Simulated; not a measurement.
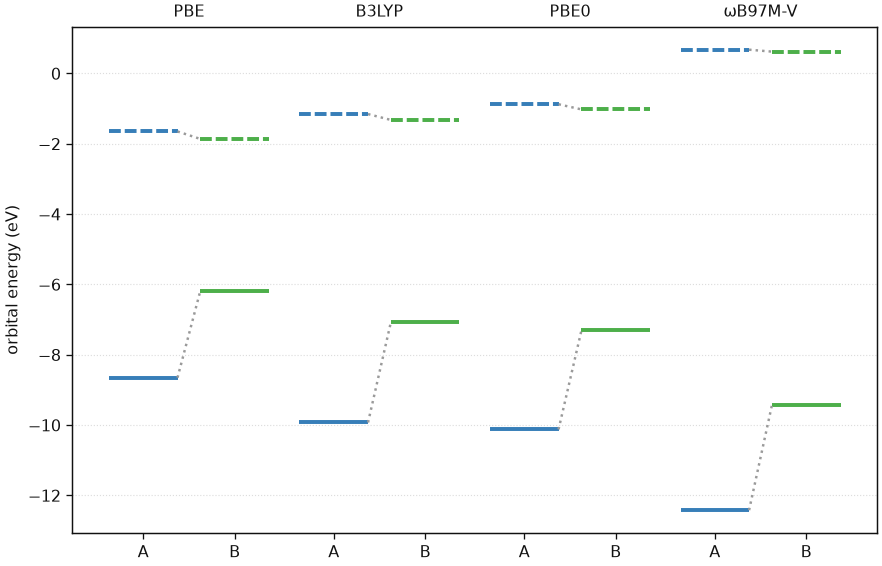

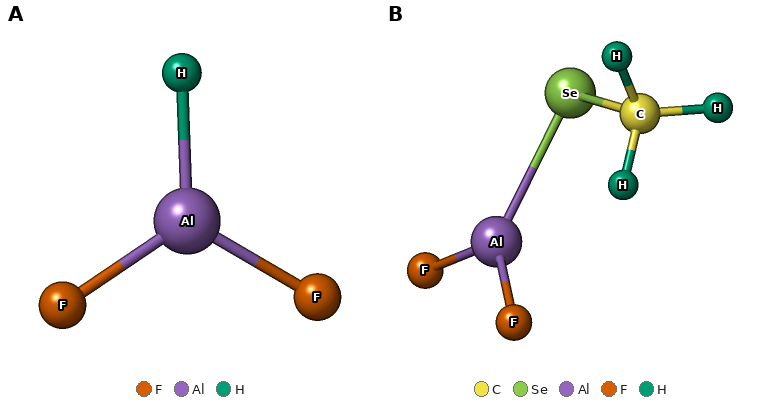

One change: A, AlHF₂ (SMILES [F][AlH][F]), becomes B, CH₃AlF₂Se (SMILES C[Se][Al]([F])[F]). H on Al is replaced by CH₃Se (bound through Se). HOMO (solid) and LUMO (dashed) computed in def2-TZVPP at PBE0-D4/def2-TZVP geometries, both minima by their frequencies, gas phase. Empty levels above zero depend strongly on the basis.

Q: What does the change do to HOMO and LUMO?

A: PBE: the HOMO rises by 2.47 eV, the LUMO falls by 0.21 eV, and the separation goes from 7.00 to 4.32 eV. B3LYP: the HOMO rises by 2.86 eV, the LUMO falls by 0.17 eV, and the separation goes from 8.77 to 5.75 eV. PBE0: the HOMO rises by 2.81 eV, the LUMO falls by 0.15 eV, and the separation goes from 9.25 to 6.29 eV. ωB97M-V: the HOMO rises by 2.99 eV, the LUMO falls by 0.06 eV, and the separation goes from 13.10 to 10.05 eV.

Q: Do the functionals agree on the effect?

A: They agree on the direction for both levels; the HOMO shift lies between 2.47 and 2.99 eV and the LUMO shift between −0.21 and −0.06 eV, while the separations themselves differ by up to 6.1 eV between functionals.

Note: one conformer of each flexible molecule.
